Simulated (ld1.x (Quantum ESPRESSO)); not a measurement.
# Pseudopotential generation for Sn

- system: tin (Sn, Z = 50), core [Kr] 4d10, reference valence 5s2 5p2, valence charge 4.
- method: RRKJ potential, LDA (PZ), scalar-relativistic, made with ld1.x (Quantum ESPRESSO) 7.5

**Input file**
```
 &input
   title='Sn', zed=50., rel=1, dft='PZ', iswitch=3,
   config='[Kr] 4d10 5s2 5p2 5d-2',
   nld=3, rlderiv=2.35, eminld=-3.0, emaxld=5.0, deld=0.02
 /
 &inputp
   pseudotype=2, tm=.false., rho0=0.02, lloc=1,
   nlcc=.false.,
   file_pseudopw='Sn.UPF', file_wfcaegen='ae.wfc', file_wfcncgen='nc.wfc', file_beta='beta', file_chi='chi'
 /
3
5S  1  0   2.00   0.00  0.80  0.80  0.0
5D  3  2  -2.00   0.45  2.15  2.15  0.0
5P  2  1   2.00   0.00  2.10  2.10  0.0
 &test
   configts(1)='5s2 5p2'
 /
```

Hardware: 1 CPU thread, shared host.

Command:
```bash
ld1.x < Sn.in > Sn.out
```

**Output**
```
     Program LD1 v.7.5
     --------------------------- All-electron run ----------------------------

     Sn
     scalar relativistic calculation

     atomic number is 50.00
     dft =PZ   lsd =0 sic =0 latt =0  beta=0.20 tr2=1.0E-14
     Exchange-correlation= PZ
                           (   1   1   0   0   0   0   0)
     mesh =1243 r(mesh) = 100.78374 a.u. xmin = -7.00 dx = 0.01250
     1 Ry =  13.60569312 eV, c = 137.03599908

     n l     nl                  e(Ry)          e(Ha)          e(eV)
     1 0     1S 1( 2.00)     -2130.0028     -1065.0014    -28980.1651
     2 0     2S 1( 2.00)      -321.6218      -160.8109     -4375.8869
     2 1     2P 1( 6.00)      -288.8968      -144.4484     -3930.6415
     3 0     3S 1( 2.00)       -62.0253       -31.0127      -843.8973
     3 1     3P 1( 6.00)       -51.3305       -25.6653      -698.3871
     4 0     4S 1( 2.00)        -9.8232        -4.9116      -133.6515
     4 1     4P 1( 6.00)        -6.5823        -3.2911       -89.5562
     3 2     3D 1(10.00)       -34.8160       -17.4080      -473.6958
     4 2     4D 1(10.00)        -1.9034        -0.9517       -25.8970
     5 0     5S 1( 2.00)        -0.7948        -0.3974       -10.8144
     5 1     5P 1( 2.00)        -0.2847        -0.1423        -3.8733

     final scf error:  1.7E-15 reached in  29 iterations

     Etot =  -12343.731820 Ry,   -6171.865910 Ha, -167945.027140 eV

     Ekin =   12884.626329 Ry,    6442.313164 Ha,  175304.271831 eV
     Encl =  -29860.145645 Ry,  -14930.072822 Ha, -406267.978248 eV
     Eh   =    4950.545965 Ry,    2475.272982 Ha,   67355.609190 eV
     Exc  =    -318.758469 Ry,    -159.379235 Ha,   -4336.929913 eV

     normalization and overlap integrals

     s(1S/1S) =  1.000000  <r> =   0.0291  <r2> =    0.0011  r(max) =   0.0188
     s(2S/2S) =  1.000000  <r> =   0.1256  <r2> =    0.0186  r(max) =   0.1068
     s(2P/2P) =  1.000000  <r> =   0.1096  <r2> =    0.0147  r(max) =   0.0853
     s(3S/3S) =  1.000000  <r> =   0.3399  <r2> =    0.1321  r(max) =   0.3090
     s(3P/3P) =  1.000000  <r> =   0.3381  <r2> =    0.1327  r(max) =   0.3013
     s(4S/4S) =  1.000000  <r> =   0.8183  <r2> =    0.7583  r(max) =   0.7412
     s(4P/4P) =  1.000000  <r> =   0.8858  <r2> =    0.8976  r(max) =   0.7890
     s(3D/3D) =  1.000000  <r> =   0.3148  <r2> =    0.1177  r(max) =   0.2498
     s(4D/4D) =  1.000000  <r> =   1.1011  <r2> =    1.4447  r(max) =   0.8829
     s(5S/5S) =  1.000000  <r> =   2.3836  <r2> =    6.4976  r(max) =   2.0147
     s(5P/5P) =  1.000000  <r> =   3.2208  <r2> =   12.1551  r(max) =   2.5548

     ------------------------ End of All-electron run ------------------------

     --------------------- Generating NC pseudopotential ---------------------

      Generating local pot.: lloc=1, matching radius rcloc =   2.1000

      Wfc   5S  rcut= 0.809  Estimated cut-off energy=       87.21 Ry
      Using 4 Bessel functions for this wfc, rho(0) = 0.020
     l=   0 Node at 0.23176693
      This function has    1 nodes for 0 < r <    0.809

 %%%%%%%%%%%%%%%%%%%%%%%%%%%%%%%%%%%%%%%%%%%%%%%%%%%%%%%%%%%%%%%%%%%%%%%%%%%%%%
     Error in routine compute_phi (1):
     phi has nodes before r_c
 %%%%%%%%%%%%%%%%%%%%%%%%%%%%%%%%%%%%%%%%%%%%%%%%%%%%%%%%%%%%%%%%%%%%%%%%%%%%%%

     stopping ...
```

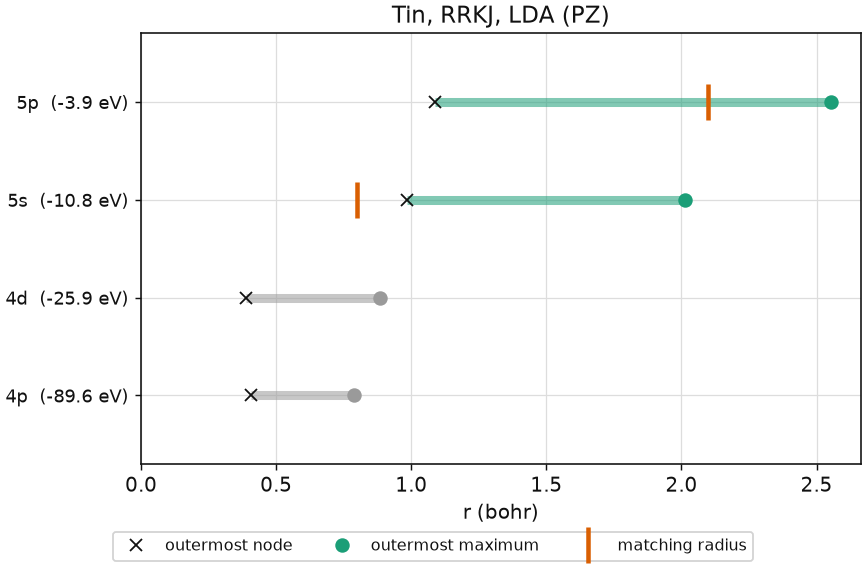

Fig. 1: Outer shells of the all-electron reference atom: each bar runs from the outermost node (or the nucleus) to the outermost maximum of u(r); the tick is the radius chosen for the pseudo-wave. Shells without a tick have no pseudo-wave of their own. Levels, nodes and maxima are from ld1.x, scalar-relativistic.

- Radii against the shells: 5s: 0.80 bohr, inside the outermost node; 5p: 2.10 bohr, between node and maximum.

**What the run reported**

| quantity | value |
| --- | --- |
| outcome | ended with an error |

**What went wrong**

The generator stopped with the message “compute_phi: phi has nodes before r_c”. In words: the RRKJ expansion in Bessel functions gave a pseudo-wave with a node inside its radius. The 5s radius (0.800 bohr) lies inside the outermost all-electron node (0.984 bohr).

Time and hardware: the run behind this lasted 0.09 s of wall time on one thread (processor not recorded).
